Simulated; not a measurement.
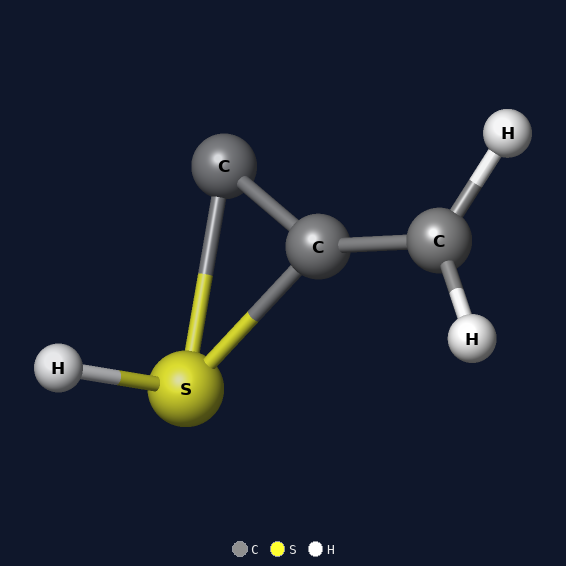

Rendered structure (ball-and-stick style). Every bond is drawn as one stick, whatever its order.

Charge +1, singlet. The computed structure is the end point of a PBE0-D4/def2-TZVP optimisation. No frequency run is at hand to confirm it as a minimum.

Question: Count the atoms of each element.

Answer: C₃H₃S⁺, 7 atoms: 3 carbon, 3 hydrogen and 1 sulfur.

Question: What is the point group of this geometry?

Answer: C1.

Cost: a run of the PBE0-D4/def2-TZVP calculation behind this (7 atoms in its input) needed 28 s of wall time on 2 threads of Arm Neoverse V1. The host was shared, and the program was a development build.
